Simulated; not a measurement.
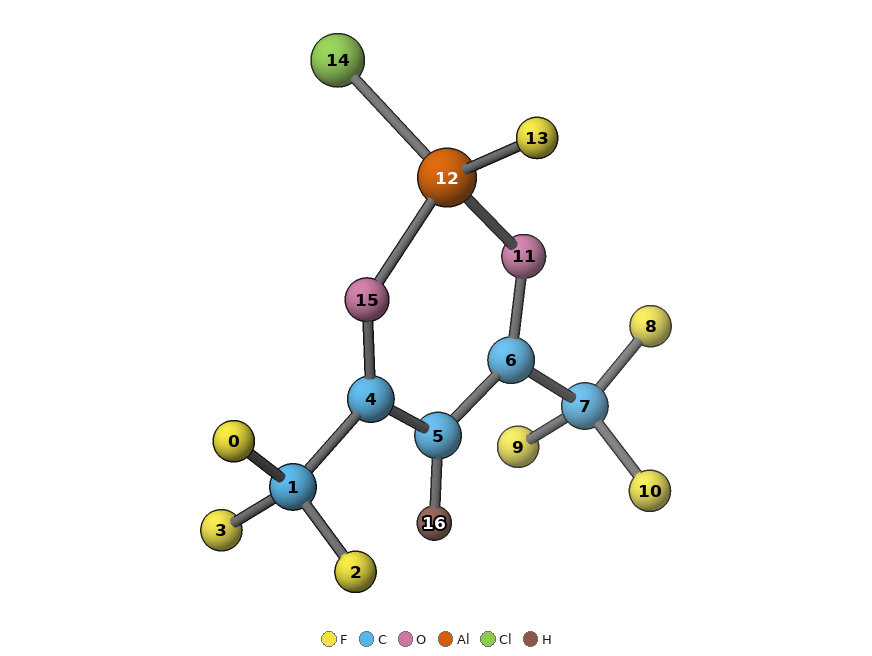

The picture shows the input geometry. Atoms are numbered from 0, in the order of the input.

Input file:

```yaml
crystal:
  periodic: [false, false, false]
  atoms:
    - {symbol: F, position_ang: [-2.176469, 2.492231, 1.340869]}
    - {symbol: C, position_ang: [-1.631243, 1.327579, 1.626142]}
    - {symbol: F, position_ang: [-0.913773, 1.448186, 2.744007]}
    - {symbol: F, position_ang: [-2.600619, 0.439640, 1.851544]}
    - {symbol: C, position_ang: [-0.729774, 0.829582, 0.483972]}
    - {symbol: C, position_ang: [-0.092274, -0.391464, 0.648392]}
    - {symbol: C, position_ang: [0.748312, -0.877974, -0.342120]}
    - {symbol: C, position_ang: [1.443651, -2.227087, -0.093907]}
    - {symbol: F, position_ang: [2.216529, -2.567437, -1.104797]}
    - {symbol: F, position_ang: [0.525348, -3.177243, 0.087635]}
    - {symbol: F, position_ang: [2.185528, -2.153284, 1.011980]}
    - {symbol: O, position_ang: [1.007144, -0.319844, -1.442080]}
    - {symbol: Al, position_ang: [0.317751, 1.259661, -2.030878]}
    - {symbol: F, position_ang: [1.529405, 2.360218, -2.138178]}
    - {symbol: Cl, position_ang: [-0.963727, 0.928225, -3.638535]}
    - {symbol: O, position_ang: [-0.643680, 1.587524, -0.519284]}
    - {symbol: H, position_ang: [-0.241007, -0.958913, 1.555239]}
basis:
  gaussian: {orbitals: "6-31G*"}
hamiltonian: {xc: {name: r2SCAN}, dispersion: rvv10}
md: {timestep: 0.5 fs, n_steps: 50, ensemble: nve, temperature: 1000, initial_velocities: maxwell_boltzmann, seed: 272}
```

Command:

```sh
dft run in.yaml --threads 11 --pin off --events-out ev --progress --plain --max-ram 174080MiB --backend cuda --devices 0, --max-vram 75GiB
```

Result (its end):

```
mean field -47417.66294252 eV, -1742.5669722914 hartree, gradient 2.2e-5 eV, S^2 0.000000; 1 other end points of the search recorded, 0 dependent functions left out
the calculation of the forces begins
reference -47417.66295590 eV, -1742.5669727831 hartree; 70, 70 occupied and 180, 180 virtual orbitals, 2436 factors
md step    50: t =    25.00 fs  T =   503.8 K  F+E_penalty+E_count = -47417.66294252 eV  E_kin = 0.976734 eV  conserved = -47416.68620872 eV  (58 SCF iters)
Total energy: -47417.66295590 eV, -1742.5669727831 hartree
Atom 0 at    -2.131079     2.447142     1.231451 Å, force    -0.388869     0.769328     1.404753 eV/Å
Atom 1 at    -1.506534     1.362886     1.665072 Å, force    -2.608543    -2.273863    -2.506739 eV/Å
Atom 2 at    -0.825170     1.509788     2.757021 Å, force     0.636394     0.502320     0.701922 eV/Å
Atom 3 at    -2.494301     0.353213     1.903996 Å, force     1.095844     1.425862     0.137826 eV/Å
Atom 4 at    -0.784706     0.838613     0.397581 Å, force     0.002460    -0.813075     2.940823 eV/Å
Atom 5 at    -0.262582    -0.463104     0.552059 Å, force     0.322199     0.349467    -0.895182 eV/Å
Atom 6 at     0.638542    -0.963907    -0.387110 Å, force     0.770704     0.607798    -1.018772 eV/Å
Atom 7 at     1.425727    -2.247529    -0.026846 Å, force     0.695890     0.917340    -1.309835 eV/Å
Atom 8 at     2.291279    -2.422014    -1.070255 Å, force    -0.845623    -1.021864     0.922314 eV/Å
Atom 9 at     0.484394    -3.196312     0.115747 Å, force     0.645447    -0.509706    -0.236280 eV/Å
Atom 10 at     2.185702    -2.220692     1.089393 Å, force    -0.779780     0.296640    -0.314139 eV/Å
Atom 11 at     0.922403    -0.457619    -1.576296 Å, force    -0.665694     0.366494     2.505890 eV/Å
Atom 12 at     0.308195     1.288700    -1.987551 Å, force    -1.434684    -2.041782    -0.061200 eV/Å
Atom 13 at     1.422278     2.405215    -2.119088 Å, force     1.908046     1.582879     0.072552 eV/Å
Atom 14 at    -0.877633     0.945427    -3.630902 Å, force    -0.612239    -0.071909    -0.674202 eV/Å
Atom 15 at    -0.745047     1.703374    -0.514237 Å, force     1.109603    -0.479343    -1.373697 eV/Å
Atom 16 at    -0.490101    -1.041707     1.456292 Å, force     0.148844     0.393412    -0.296034 eV/Å
Dipole moment:     0.016111    -0.311728     0.919448 e Å
```

Self-consistency was reached.

The run behind this (17 atoms in its input) took 76 s of wall time on one NVIDIA H100 GPU, with 11 threads of AMD EPYC 7R13. The host was shared with other jobs. The program was a development build.
